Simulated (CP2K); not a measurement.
# MNDO run of CH3BCl2 (BCl2Me)

What is the energy difference between two shapes of CH3BCl2 (BCl2Me) at MNDO? 

The results are computed with CP2K 2026.2.

## 1. The system as given

CH3BCl2: 7 atoms, total charge 0, spin state singlet. As SMILES, `CB(Cl)Cl`. The shape is that of a GFN2-xTB optimisation.

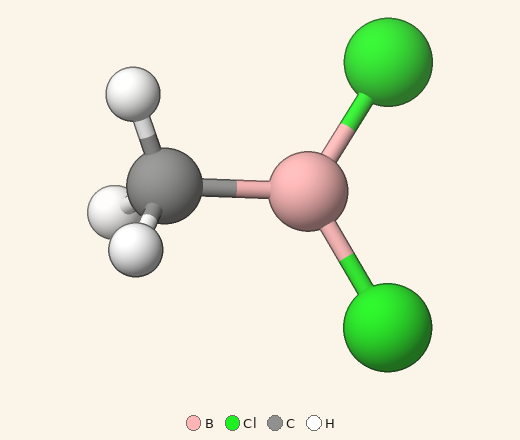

The structure, seen from a chosen angle (boron pink, chlorine green, carbon grey, hydrogen white).

## 2. Energy and gradient at MNDO

The input, molecule.pdb:

```
HETATM    1 B    MOL A   1       0.408   0.715   0.010  1.00  0.00           B
HETATM    2 Cl   MOL A   1       2.127   0.743   0.021  1.00  0.00          CL
HETATM    3 Cl   MOL A   1      -0.425   2.216  -0.045  1.00  0.00          CL
HETATM    4 C    MOL A   1      -0.381  -0.655   0.018  1.00  0.00           C
HETATM    5 H    MOL A   1      -0.470  -1.039  -0.999  1.00  0.00           H
HETATM    6 H    MOL A   1      -1.392  -0.555   0.403  1.00  0.00           H
HETATM    7 H    MOL A   1       0.133  -1.424   0.590  1.00  0.00           H
END
```

The input, qs.inp:

```
&GLOBAL
    PROJECT_NAME qs
    RUN_TYPE ENERGY_FORCE
    PRINT_LEVEL MEDIUM
&END

&FORCE_EVAL
    METHOD Quickstep
    &DFT
        &QS
            METHOD MNDO
            EPS_DEFAULT 1.0E-10
            &SE
                &COULOMB
                    CUTOFF [angstrom] 50
                    RC_RANGE [angstrom] 0
                &END
                &EXCHANGE
                    CUTOFF [angstrom] 50
                    RC_RANGE [angstrom] 0
                &END
            &END
        &END
        &POISSON
            PERIODIC NONE
            POISSON_SOLVER ANALYTIC
        &END
        &SCF
            SCF_GUESS ATOMIC
            EPS_SCF 1.0E-06
            MAX_SCF 40
            &OT
                MINIMIZER DIIS
                PRECONDITIONER FULL_ALL
            &END
            &OUTER_SCF
                EPS_SCF 1.0E-06
                MAX_SCF 8
            &END
        &END
        &PRINT
            &MOMENTS
                PERIODIC F
                REFERENCE COM
                MAX_MOMENT 1
            &END
            &MO_CUBES
                NLUMO 3
                NHOMO -1
                WRITE_CUBE F
            &END
            &HIRSHFELD OFF
            &END
        &END
    &END
    &SUBSYS
        &CELL
            ABC 15.5 15.6 13.6
            PERIODIC NONE
        &END
        &TOPOLOGY
            COORD_FILE_NAME molecule.pdb
            COORD_FILE_FORMAT PDB
            CONN_FILE_FORMAT OFF
            &CENTER_COORDINATES
            &END
        &END
    &END
    &PRINT
        &FORCES ON
        &END
    &END
&END
```

Command:

```bash
$ OMP_NUM_THREADS=1 cp2k.psmp -i qs.inp -o qs.out
```

The log of the run:

```text
CP2K| version string:                                       CP2K version 2026.2
[...]
 GLOBAL| Method name                                                        CP2K
[...]
 GLOBAL| Run type                                                   ENERGY_FORCE
[...]
                             - Atoms:                                          7
[...]
                             - Spherical basis functions:                     19
[...]
 Number of electrons:                                                         24
[...]
     1 OT DIIS     0.15E+00    0.0     0.44300451       -30.7823771492 -3.08E+01
[...]
     6 OT DIIS     0.15E+00    0.0     0.00000059       -35.0038622679 -2.31E-10
  *** SCF run converged in     6 steps ***
  Core-core repulsion energy [eV]:                           1252.81914986315724
  Core Hamiltonian energy [eV]:                             -1547.31041380106853
  Two-electron integral energy [eV]:                        -1316.02453739143516
  Electronic energy [eV]:                                   -2205.32268249678600
  Total energy [eV]:                                         -952.50353263362877
  Atomic reference energy [eV]:                               949.35803737020933
  Heat of formation [kcal/mol]:                               -72.53684972417815
[...]
 SE_DIPOLE| Moment [Debye]          0.69246560       1.21439710       0.04253344
 SE_DIPOLE| Derivative [a.u.]       0.00000000       0.00000000       0.00000000
 *** WARNING in qs_scf_post_se.F:140 :: Printing of MO cube files not ***
 *** implemented for Semi-Empirical method.                           ***
 ENERGY| Total FORCE_EVAL ( QS ) energy [hartree]            -35.003862267910385
 FORCES| Atomic forces [hartree/bohr]
 FORCES|   Atom     x               y               z               |f|
 FORCES|      1 -2.44697520E-02 -4.38067988E-02 -9.81856021E-05   5.01778240E-02
 FORCES|      2  3.54512433E-02  8.46386665E-04  4.46983224E-04   3.54641624E-02
 FORCES|      3 -1.73355651E-02  3.19179076E-02 -9.41967037E-04   3.63340329E-02
 FORCES|      4  1.11526694E-02  1.74629184E-02 -1.79350709E-03   2.07978899E-02
 FORCES|      5  8.75212518E-04 -1.65165662E-03 -1.80135922E-02   1.81103139E-02
 FORCES|      6 -1.50876864E-02  4.37184010E-03  8.58603452E-03   1.79017109E-02
 FORCES|      7  9.41387818E-03 -9.14059740E-03  1.18142342E-02   1.76563799E-02
 FORCES| Sum    -1.17961196E-16  7.14706072E-16  1.73472348E-17
 FORCES| Total atomic force                                       7.24583011E-16
[...]
```

It took 1.2 s on 1 thread of Intel Xeon 6975P-C (Granite Rapids), shared host; peak memory 0.18 GiB.

## 3. The distorted shape, same level

The input, molecule.pdb:

```
HETATM    1 B    MOL A   1       0.404   0.630   0.016  1.00  0.00           B
HETATM    2 Cl   MOL A   1       2.188   0.745  -0.007  1.00  0.00          CL
HETATM    3 Cl   MOL A   1      -0.302   2.168  -0.009  1.00  0.00          CL
HETATM    4 C    MOL A   1      -0.334  -0.641   0.069  1.00  0.00           C
HETATM    5 H    MOL A   1      -0.449  -1.101  -1.026  1.00  0.00           H
HETATM    6 H    MOL A   1      -1.402  -0.529   0.338  1.00  0.00           H
HETATM    7 H    MOL A   1       0.158  -1.422   0.493  1.00  0.00           H
END
```

The input, mol.inp:

```
&GLOBAL
  PROJECT mol
  RUN_TYPE ENERGY_FORCE
  PRINT_LEVEL MEDIUM
&END GLOBAL
&FORCE_EVAL
  METHOD Quickstep
  &DFT
    # Quickstep
    &QS
      METHOD MNDO
      EPS_DEFAULT 1.0E-10
      &SE
        &COULOMB
          CUTOFF [angstrom] 50
          RC_RANGE [angstrom] 0
        &END COULOMB
        &EXCHANGE
          CUTOFF [angstrom] 50
          RC_RANGE [angstrom] 0
        &END EXCHANGE
      &END SE
    &END QS
    &POISSON
      PERIODIC NONE
      POISSON_SOLVER ANALYTIC
    &END POISSON
    # self-consistent field
    &SCF
      SCF_GUESS ATOMIC
      EPS_SCF 1.0E-06
      MAX_SCF 40
      &OT
        MINIMIZER DIIS
        PRECONDITIONER FULL_ALL
      &END OT
      &OUTER_SCF
        EPS_SCF 1.0E-06
        MAX_SCF 8
      &END OUTER_SCF
    &END SCF
    # extra output
    &PRINT
      &MOMENTS
        PERIODIC F
        REFERENCE COM
        MAX_MOMENT 1
      &END MOMENTS
      &MO_CUBES
        NLUMO 3
        NHOMO -1
        WRITE_CUBE F
      &END MO_CUBES
      &HIRSHFELD OFF
      &END HIRSHFELD
    &END PRINT
  &END DFT
  &SUBSYS
    &CELL
      ABC 15.6 15.6 13.5
      PERIODIC NONE
    &END CELL
    &TOPOLOGY
      COORD_FILE_NAME molecule.pdb
      COORD_FILE_FORMAT PDB
      CONN_FILE_FORMAT OFF
      &CENTER_COORDINATES
      &END CENTER_COORDINATES
    &END TOPOLOGY
  &END SUBSYS
  &PRINT
    &FORCES ON
    &END FORCES
  &END PRINT
&END FORCE_EVAL
```

Command:

```bash
$ OMP_NUM_THREADS=1 cp2k.psmp mol.inp > mol.out
```

The log of the run:

```text
CP2K| version string:                                       CP2K version 2026.2
[...]
 GLOBAL| Method name                                                        CP2K
[...]
 GLOBAL| Run type                                                   ENERGY_FORCE
[...]
                             - Atoms:                                          7
[...]
                             - Spherical basis functions:                     19
[...]
 Number of electrons:                                                         24
[...]
     1 OT DIIS     0.15E+00    0.0     0.43994842       -30.6866547609 -3.07E+01
[...]
     5 OT DIIS     0.15E+00    0.0     0.00000045       -34.9858584521 -3.28E-10
  *** SCF run converged in     5 steps ***
  Core-core repulsion energy [eV]:                           1262.95140018346547
  Core Hamiltonian energy [eV]:                             -1550.74430793639590
  Two-electron integral energy [eV]:                        -1328.44143227754216
  Electronic energy [eV]:                                   -2214.96502407516664
  Total energy [eV]:                                         -952.01362389170129
  Atomic reference energy [eV]:                               949.35803737020933
  Heat of formation [kcal/mol]:                               -61.23928485259088
[...]
 SE_DIPOLE| Moment [Debye]          1.44169103       1.48062490       0.10533869
 SE_DIPOLE| Derivative [a.u.]       0.00000000       0.00000000       0.00000000
 *** WARNING in qs_scf_post_se.F:140 :: Printing of MO cube files not ***
 *** implemented for Semi-Empirical method.                           ***
 ENERGY| Total FORCE_EVAL ( QS ) energy [hartree]            -34.985858452127971
 FORCES| Atomic forces [hartree/bohr]
 FORCES|   Atom     x               y               z               |f|
 FORCES|      1  4.80574129E-02  3.94745132E-03  6.09856638E-04   4.82231193E-02
 FORCES|      2  5.49760503E-03 -7.57022758E-03 -4.97233268E-04   9.36905799E-03
 FORCES|      3 -2.97269782E-02  5.06277387E-02 -1.55051473E-03   5.87304457E-02
 FORCES|      4 -6.41403561E-02 -1.22958663E-02 -8.81314647E-02   1.09691972E-01
 FORCES|      5  6.14209083E-03  2.37889532E-02  2.64805791E-02   3.61228549E-02
 FORCES|      6 -1.39192881E-04 -1.04906496E-03  1.28223269E-02   1.28659231E-02
 FORCES|      7  3.43094184E-02 -5.74489843E-02  5.02664501E-02   8.36913257E-02
 FORCES| Sum     5.41233725E-16  1.31838984E-16  1.38777878E-17
 FORCES| Total atomic force                                       5.57232497E-16
[...]
```

Wall time 1.2 s (1 thread of Intel Xeon 6975P-C (Granite Rapids), shared host); peak memory 0.18 GiB.

## 4. What came out

At MNDO:

| quantity | value |
| --- | --- |
| first shape: total energy | -35.00386 Eh |
| first shape: dipole moment | 1.40 D |
| first shape: heat of formation at this unrelaxed shape | -72.5 kcal/mol |
| first shape: largest force on an atom | 2.580 eV/Å |
| distorted shape: total energy | -34.98586 Eh |
| distorted shape: dipole moment | 2.07 D |
| distorted shape: heat of formation at this unrelaxed shape | -61.2 kcal/mol |
| distorted shape: largest force on an atom | 5.641 eV/Å |
| energy change with the atoms displaced | 0.490 eV |

In words: With the atoms displaced the energy rises by 0.49 eV (47.3 kJ/mol). The first shape isn't relaxed at this level, so the change isn't measured from a minimum. The largest force (first shape) is 2.58 eV/Å: the shape isn't a stationary point for this species at this level. Mulliken charges (first shape) run from -0.09 on Cl2 to +0.09 on B1. Mulliken charges (distorted shape) run from -0.15 on Cl2 to +0.12 on B1.
